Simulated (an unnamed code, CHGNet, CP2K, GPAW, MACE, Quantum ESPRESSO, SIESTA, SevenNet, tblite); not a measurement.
**CP2K runs on random packing of Ge88H12 (at. %) (106 atoms)**

Wanted: CP2K inputs and outputs for random packing of Ge88H12 (at. %) (106 atoms), checked against a plane-wave reference.

Program: CP2K 2026.2. Level of theory: the method is named at each step. Results are calculated unless marked as measured.

## Step 1: Starting point

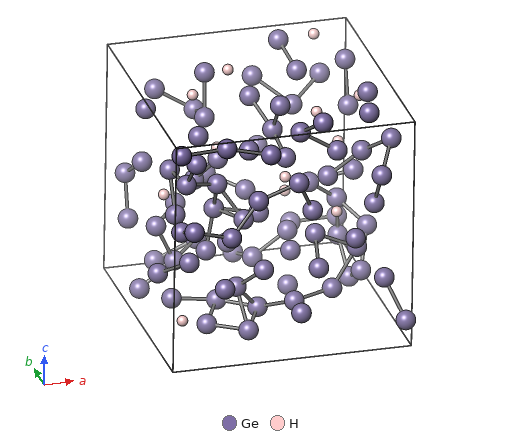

The starting structure, seen slightly off an axis (germanium purple, hydrogen pink). Bonds to atoms that aren't drawn are left out. Some periodic images of atoms are drawn too.

The cell holds 106 atoms: 93 Ge and 13 H. Cell: a = 12.793 Å, b = 12.793 Å, c = 12.793 Å, α = 90.0°, β = 90.0°, γ = 90.0°. 106 atoms (93 Ge, 13 H) packed at random in a cube at 5.37 g/cm³ and pushed apart as soft spheres; a start for melting by ab initio MD, not an equilibrated structure. Then every atom was moved at random, 0.02 Å r.m.s. a Cartesian component (hydrogen 0.6 of that).

The yardstick, on the same geometry:

| Quantity | Value |
| --- | --- |
| method | Kohn-Sham DFT, PBE, PAW, plane waves (unnamed code); cutoff 420 eV, Γ point, fermi-dirac smearing of 0.05 eV; PAW set soft_2 |
| r.m.s. force component | 1.277 eV/Å |
| longest force | 5.402 eV/Å |
| pressure | 8.304 GPa |
| SCF cycles | 10 |
| time | 37 s on 8 threads of Arm Neoverse V2, shared host |
| CPU time | 4.7 min |

## Step 2: PBE, DZVP-MOLOPT-SR, 450/50 Ry, diagonalisation

Method: Kohn-Sham DFT, PBE, GTH-PBE pseudopotentials, Gaussian and plane waves, DZVP-MOLOPT-SR-GTH, diagonalisation.

Contents of input.inp:

```
&GLOBAL
  PROJECT cell
  RUN_TYPE ENERGY_FORCE
  PRINT_LEVEL LOW
&END GLOBAL
&FORCE_EVAL
  METHOD QS
  STRESS_TENSOR ANALYTICAL
  &DFT
    BASIS_SET_FILE_NAME BASIS_MOLOPT
    POTENTIAL_FILE_NAME GTH_POTENTIALS
    &MGRID
      CUTOFF 450
      REL_CUTOFF 50
    &END MGRID
    &QS
      EPS_DEFAULT 1.0E-12
    &END QS
    &SCF
      SCF_GUESS ATOMIC
      EPS_SCF 1.0E-06
      MAX_SCF 200
      ADDED_MOS 45
      &DIAGONALIZATION
        ALGORITHM STANDARD
      &END DIAGONALIZATION
      &SMEAR ON
        METHOD FERMI_DIRAC
        ELECTRONIC_TEMPERATURE [K] 580
      &END SMEAR
      &MIXING
        METHOD BROYDEN_MIXING
        ALPHA 0.15
        NBROYDEN 8
      &END MIXING
      &PRINT
        &RESTART OFF
        &END RESTART
      &END PRINT
    &END SCF
    &XC
      &XC_FUNCTIONAL PBE
      &END XC_FUNCTIONAL
    &END XC
    &PRINT
      &MULLIKEN ON
      &END MULLIKEN
      &LOWDIN ON
      &END LOWDIN
      &MO ON
        EIGENVALUES T
        OCCUPATION_NUMBERS T
        MO_INDEX_RANGE 182 205
        &EACH
          QS_SCF 0
        &END EACH
        ADD_LAST NUMERIC
      &END MO
    &END PRINT
  &END DFT
  &SUBSYS
    &CELL
      A 12.79340 0.00000 0.00000
      B 0.00000 12.79340 0.00000
      C 0.00000 0.00000 12.79340
    &END CELL
    &TOPOLOGY
      COORD_FILE_NAME structure.xyz
      COORD_FILE_FORMAT XYZ
    &END TOPOLOGY
    &KIND Ge
      BASIS_SET DZVP-MOLOPT-SR-GTH-q4
      POTENTIAL GTH-PBE-q4
    &END KIND
    &KIND H
      BASIS_SET DZVP-MOLOPT-SR-GTH-q1
      POTENTIAL GTH-PBE-q1
    &END KIND
  &END SUBSYS
  &PRINT
    &FORCES ON
    &END FORCES
    &STRESS_TENSOR ON
    &END STRESS_TENSOR
  &END PRINT
&END FORCE_EVAL
```

Contents of structure.xyz:

```xyz
106

Ge 5.60210 2.70478 3.93666
Ge 8.15579 6.54165 2.96871
Ge 12.47484 0.00026 1.50489
Ge 11.83530 6.11716 1.58497
Ge 5.19118 12.16563 5.13310
Ge 7.31680 4.84563 9.15445
Ge 4.60383 10.66765 11.63214
Ge 1.11968 0.26700 7.73080
Ge 4.92763 1.55197 8.48215
Ge 3.23686 0.61306 6.99326
Ge 1.04906 9.23236 10.64078
Ge 4.92968 3.48300 10.48202
Ge 12.18853 10.80492 11.42770
Ge 12.17433 10.07659 9.13167
Ge 2.99353 0.93277 11.98435
Ge 9.97297 6.11934 7.20588
Ge 0.95247 12.44785 5.49694
Ge 3.74744 5.17403 7.91451
Ge 8.08530 12.61800 6.14045
Ge 10.08990 1.30467 5.86283
Ge 3.66787 9.10417 6.34130
Ge 6.44429 6.63977 5.28060
Ge 8.88681 11.82123 12.46307
Ge 11.41517 12.75041 9.81574
Ge 5.98885 5.03625 0.69826
Ge 8.25469 1.31682 12.67698
Ge 3.61183 6.53947 3.50501
Ge 6.70656 12.05752 0.45314
Ge 9.64047 3.34535 9.98538
Ge 3.11686 1.29789 3.77955
Ge 9.65787 3.96224 1.83227
Ge 10.94603 2.08174 12.56824
Ge 4.49266 12.09744 8.88655
Ge 5.02256 4.55790 6.02825
Ge 8.85610 9.53991 2.63685
Ge 5.25105 0.53144 11.55602
Ge 6.61496 9.21790 10.72189
Ge 11.01691 4.16528 3.93256
Ge 9.95160 12.69361 1.49849
Ge 12.66930 3.82100 10.10717
Ge 6.81799 10.42150 4.78345
Ge 11.75151 10.11510 1.76421
Ge 11.67091 1.31503 3.42569
Ge 2.75237 9.40481 1.69487
Ge 11.67769 2.08238 8.89896
Ge 4.44148 11.22902 1.88344
Ge 8.38786 7.73988 0.40734
Ge 8.07353 2.36051 7.19872
Ge 1.78775 4.10067 8.58872
Ge 4.21543 6.54600 0.62393
Ge 0.49063 0.67984 11.99113
Ge 3.18070 10.77473 4.29039
Ge 8.38262 2.11002 3.98399
Ge 8.78049 4.22886 4.93122
Ge 1.66161 5.63690 6.19124
Ge 7.09484 9.85987 1.16689
[... 46 atom lines left out ...]
H 1.24019 2.59796 1.59048
H 11.99407 7.43271 10.95384
H 5.45152 11.06501 7.06324
H 3.39127 8.67802 11.42387
```

Command:

```sh
OMP_NUM_THREADS=2 cp2k.psmp -i input.inp > output.txt
```

Numbers of over 12 decimals in the logs are rounded to 6 here.

Log:

```text
CP2K| version string:                                       CP2K version 2026.2
 CP2K| Input file name                                                 input.inp
 GLOBAL| Basis set file name                                        BASIS_MOLOPT
 GLOBAL| Potential file name                                      GTH_POTENTIALS
 GLOBAL| Run type                                                   ENERGY_FORCE
 GLOBAL| Total number of message passing processes                             1
 GLOBAL| Number of threads for this process                                    2
 TOTAL NUMBERS AND MAXIMUM NUMBERS
  Total number of            - Atomic kinds:                                   2
                             - Atoms:                                        106
                             - Shell sets:                                   106
                             - Shells:                                       504
                             - Primitive Cartesian functions:                437
                             - Cartesian basis functions:                   1367
                             - Spherical basis functions:                   1274
  Maximum angular momentum of- Orbital basis functions:                        2
                             - Local part of the GTH pseudopotential:          2
                             - Non-local part of the GTH pseudopotential:      4
 SCF PARAMETERS         Density guess:                                    ATOMIC
                        max_scf:                                             200
                        eps_scf:                                        1.00E-06
                        added MOs                                        45    0
                        Mixing method:                            BROYDEN_MIXING
                                                charge density mixing in g-space
                        Smear method:                                FERMI_DIRAC
                        Electronic temperature [K]:                        580.0
                        Electronic temperature [a.u.]:                  1.84E-03
                        Accuracy threshold:                             1.00E-10
 Extrapolation method: initial_guess
 Number of electrons:                                                        385
 Number of occupied orbitals:                                                193
 Number of molecular orbitals:                                               238
 Number of orbital functions:                                               1274
 Number of independent orbital functions:                                   1274
 SCF WAVEFUNCTION OPTIMIZATION
  Step     Update method      Convergence         Total energy    Change
     1 NoMix/Diag. 0.15E+00     0.67623755      -374.9290770518 -3.75E+02
     2 Broy./Diag. 0.15E+00     0.16962566      -373.0412850384  1.89E+00
     3 Broy./Diag. 0.15E+00     0.20761105      -371.8868634603  1.15E+00
     4 Broy./Diag. 0.15E+00     0.09668550      -371.2427109421  6.44E-01
     5 Broy./Diag. 0.15E+00     0.01558524      -370.5928730597  6.50E-01
     6 Broy./Diag. 0.15E+00     0.02421436      -370.0113145087  5.82E-01
     7 Broy./Diag. 0.15E+00     0.00351332      -369.8937494525  1.18E-01
[...]
17 Broy./Diag. 0.15E+00     0.00000301      -369.7701531896 -1.35E-04
    18 Broy./Diag. 0.15E+00     0.00000366      -369.7702396700 -8.65E-05
    19 Broy./Diag. 0.15E+00     0.00000077      -369.7702772196 -3.75E-05
  *** SCF run converged in    19 steps ***
  Electronic density on regular grids:       -384.9999999999        0.0000000001
  Core density on regular grids:              384.9999999986       -0.0000000014
  Total charge density on r-space grids:       -0.0000000013
  Total charge density g-space grids:          -0.0000000013
  Overlap energy of the core charge distribution:               1.89529e-06
  Self energy of the core charge distribution:               -795.664032
  Core Hamiltonian energy:                                    191.825536
  Hartree energy:                                             346.339956
  Exchange-correlation energy:                               -112.256238
  Electronic entropic energy:                                  -0.015500
  Fermi energy:                                                 0.170817
  Total energy:                                              -369.770277
  Total energy (extrapolated to T->0):                       -369.762527
 MO| EIGENVALUES AND OCCUPATION NUMBERS
 MO|
 MO|  Index      Eigenvalue [a.u.]        Eigenvalue [eV]             Occupation
 MO|    182               0.152665               4.154236               1.999898
 MO|    183               0.154908               4.215263               1.999654
 MO|    184               0.157037               4.273187               1.998897
 MO|    185               0.158060               4.301034               1.998076
 MO|    186               0.159171               4.331276               1.996479
 MO|    187               0.160986               4.380640               1.990574
[...]
MO|    203               0.184438               5.018805               0.001203
 MO|    204               0.186071               5.063244               0.000495
 MO|    205               0.187893               5.112819               0.000183
 MO| Sum:                                                             385.000000
 MO| E(Fermi):            0.170817 a.u.          4.648172 eV
 !-----------------------------------------------------------------------------!
                     Mulliken Population Analysis
 #  Atom  Element  Kind  Atomic population                           Net charge
       1     Ge       1          3.936629                              0.063371
       2     Ge       1          3.949868                              0.050132
       3     Ge       1          4.001534                             -0.001534
       4     Ge       1          3.965147                              0.034853
       5     Ge       1          4.047844                             -0.047844
       6     Ge       1          4.064071                             -0.064071
[...]
# Total charge                            385.000000                  0.000000
 !-----------------------------------------------------------------------------!
 LOWDIN POPULATION ANALYSIS
 #  Atom  Element  Kind  Atomic population                           Net charge
[...]
104     H        2          1.199833                             -0.199833
     105     H        2          1.231438                             -0.231438
     106     H        2          1.205956                             -0.205956
 # Total charge                            385.000000                  0.000000
 ENERGY| Total FORCE_EVAL ( QS ) energy [hartree]           -369.770301
 FORCES| Atomic forces [hartree/bohr]
 FORCES|   Atom     x               y               z               |f|
 FORCES|      1  4.07881445E-03 -1.58870482E-02  1.91598455E-02   2.52217110E-02
 FORCES|      2  2.54839450E-03 -1.97530908E-03  1.51275186E-03   3.56154161E-03
 FORCES|      3 -2.72658514E-03  1.58009551E-02 -2.06105268E-02   2.61131818E-02
 FORCES|      4 -4.06049805E-02 -2.43897258E-02  6.05454077E-03   4.77522840E-02
 FORCES|      5 -5.29388482E-03  1.65348552E-02  2.16686719E-02   2.77661303E-02
 FORCES|      6 -3.56837342E-03 -3.42254581E-02 -4.40799635E-02   5.59210019E-02
[...]
FORCES|    104  4.63314644E-03 -9.54660001E-03  1.85490932E-02   2.13698965E-02
 FORCES|    105 -6.57295302E-03  1.05377728E-02 -1.43952809E-02   1.90124296E-02
 FORCES|    106  1.26568976E-03  1.31724521E-02 -4.18862457E-03   1.38802032E-02
 FORCES| Sum     3.29288739E-06  1.14301376E-06 -3.34237456E-07
 FORCES| Total atomic force                                       3.50161427E-06
 STRESS| Analytical stress tensor [bar]
 STRESS|                        x                   y                   z
 STRESS|      x        7.82905681144E+04  -9.32826418892E+03   7.62873246708E+03
 STRESS|      y       -9.32826418892E+03   9.16726369302E+04  -5.49257876465E+03
 STRESS|      z        7.62873246708E+03  -5.49257876465E+03   8.36276314546E+04
 STRESS| 1/3 Trace                                             8.45302788330E+04
```

Banners, paths, timers and routine set-up lines are dropped from the logs unmarked, and long logs keep their key lines alone; longer cuts are marked.

Against the reference:

* r.m.s. force component: 1.306 eV/Å
* r.m.s. difference of force components: 101.7 meV/Å
* longest difference of force vectors: 443.5 meV/Å
* force difference over r.m.s. force: 7.965 %
* slope of forces against the reference's: 1.019
* correlation of force components: 0.9971
* pressure: 8.453 GPa
* pressure difference: 0.1492 GPa

Length of the force difference by element (eV/Å):

```tsv
element	atoms	mean	most
Ge	93	0.14	0.44
H	13	0.22	0.43
```

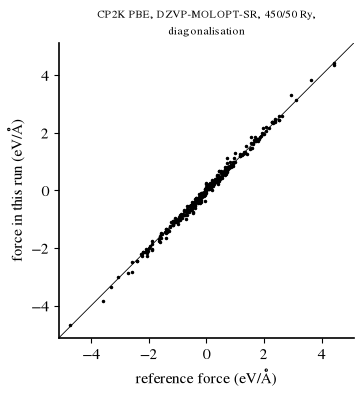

Force components against those of the reference; the line marks equality.

The surroundings of Ge76, whose charge lies farthest from its element's mean, nearest first, numbered as they follow in the input and with coordinates relative to it.

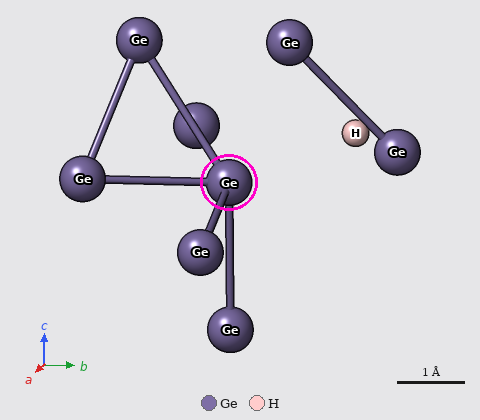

The atoms of the table, within 2.7 Å (arrows a, b, c point along x, y, z); some may hide others; the central atom is ringed.

```tsv
atom	x	y	z	distance (Å)	Mulliken charge (e)	Fx	Fy	Fz (eV/Å)
Ge76	0.00	0.00	0.00	0.00	-0.21	-1.08	2.43	-0.85
Ge34	1.01	-2.04	0.18	2.29	0.10	2.16	-3.34	-0.81
Ge27	-0.40	-0.06	-2.34	2.38	0.04	-0.74	-0.18	-1.85
Ge22	2.43	0.04	-0.57	2.50	-0.01	1.65	0.23	0.35
Ge18	-0.26	-1.42	2.07	2.52	-0.09	2.20	-0.69	1.61
Ge69	0.48	1.02	2.29	2.55	0.04	0.87	-0.10	1.77
Ge55	-2.35	-0.96	0.34	2.56	0.00	-0.94	-0.54	-2.08
Ge21	-0.34	2.51	0.49	2.58	0.07	-0.94	0.39	-0.15
H100	-2.26	1.49	0.35	2.73	0.09	0.64	0.44	-0.09
```

Forces lie 8.0 % from the reference's.

## Step 3: PBE, TZV2P-MOLOPT (SR for Ge), 450/50 Ry, diagonalisation

Method: Kohn-Sham DFT, PBE, GTH-PBE pseudopotentials, Gaussian and plane waves, TZV2P-MOLOPT-GTH, diagonalisation.

input.inp: that of step 2 with these lines changed.

```diff
@@ -10,2 +10,3 @@
     BASIS_SET_FILE_NAME BASIS_MOLOPT
+    BASIS_SET_FILE_NAME BASIS_MOLOPT_UCL
     POTENTIAL_FILE_NAME GTH_POTENTIALS
@@ -71,3 +72,3 @@
     &KIND Ge
-      BASIS_SET DZVP-MOLOPT-SR-GTH-q4
+      BASIS_SET TZV2P-MOLOPT-SR-GTH-q4
       POTENTIAL GTH-PBE-q4
@@ -75,3 +76,3 @@
     &KIND H
-      BASIS_SET DZVP-MOLOPT-SR-GTH-q1
+      BASIS_SET TZV2P-MOLOPT-GTH-q1
       POTENTIAL GTH-PBE-q1
```

structure.xyz is that of step 2.

Command:

```sh
OMP_NUM_THREADS=1 mpirun -np 4 cp2k.psmp -i input.inp > output.txt
```

Log:

```text
CP2K| version string:                                       CP2K version 2026.2
 CP2K| Input file name                                                 input.inp
 GLOBAL| Basis set file name                                        BASIS_MOLOPT
 GLOBAL| Potential file name                                      GTH_POTENTIALS
 GLOBAL| Run type                                                   ENERGY_FORCE
 GLOBAL| Total number of message passing processes                             4
 GLOBAL| Number of threads for this process                                    1
[... lines left out ...]
                        Smear method:                                FERMI_DIRAC
[... lines left out ...]
 Number of electrons:                                                        385
[... lines left out ...]
  Step     Update method    Convergence         Total energy    Change
[... lines left out ...]
  *** SCF run converged in    18 steps ***
[... lines left out ...]
  Fermi energy:                                                 0.167372
  Total energy:                                              -370.221856
  Total energy (extrapolated to T->0):                       -370.213841
[... lines left out ...]
 MO| E(Fermi):            0.167372 a.u.          4.554427 eV
[... lines left out ...]
     105     H        2          1.126108                             -0.126108
     106     H        2          1.106773                             -0.106773
 # Total charge                            385.000000                  0.000000
 ENERGY| Total FORCE_EVAL ( QS ) energy [hartree]           -370.221870
 FORCES| Atomic forces [hartree/bohr]
 FORCES|   Atom     x               y               z               |f|
 FORCES|      1  4.54859220E-03 -1.61599719E-02  1.86041450E-02   2.50589025E-02
 FORCES|      2  1.74044748E-03 -1.77018412E-03  1.25307780E-03   2.78081161E-03
 FORCES|      3 -4.44913440E-03  1.28592995E-02 -2.26301917E-02   2.64060970E-02
[...]
FORCES|    105 -3.27639137E-03  6.66842490E-03 -1.37994486E-02   1.56725050E-02
 FORCES|    106  9.53163337E-04  8.69731011E-03 -3.12659783E-03   9.29125059E-03
 FORCES| Sum     3.44464175E-06  1.16949554E-06 -5.81833230E-07
 FORCES| Total atomic force                                       3.68399328E-06
 STRESS| Analytical stress tensor [bar]
 STRESS|                        x                   y                   z
 STRESS|      x        8.27505114018E+04  -8.36693188249E+03   7.33696482232E+03
 STRESS|      y       -8.36693188249E+03   9.64323082933E+04  -5.79076907655E+03
 STRESS|      z        7.33696482232E+03  -5.79076907655E+03   8.84462480772E+04
 STRESS| 1/3 Trace                                             8.92096892575E+04
```

Numbers from this run, and their distance from the reference:

```
r.m.s. force component                  : 1.303 eV/Å
r.m.s. difference of force components   : 41.68 meV/Å
longest difference of force vectors     : 179.8 meV/Å
force difference over r.m.s. force      : 3.263 %
slope of forces against the reference's : 1.02
correlation of force components         : 0.9997
pressure                                : 8.921 GPa
pressure difference                     : 0.6172 GPa
```

Against the first run (8.0 %), the force difference from the reference is 3.3 %, with 2163 basis functions against 1274: the larger basis brings the forces nearer, though not the pressure.

The difference per atom is largest on Ge (0.071 eV/Å on average, against 0.0092 on H).

[end of part 1 of 2]

[Also dropped from logs without a mark: logging warnings of Python, and SIESTA's first energy breakdown and zero terms.]

[Logs are printed without paths, hosts, clocks, repeated set-up lines and the standing remarks that a program may print on its own settings, such as how far it seeks lower states.]

[Hosts, paths, dates, database ids (printed as entryN), source tags and the programs' standing remarks are cut or masked in the printed files.]

[This study's Quantum ESPRESSO runs used version 7.5.]
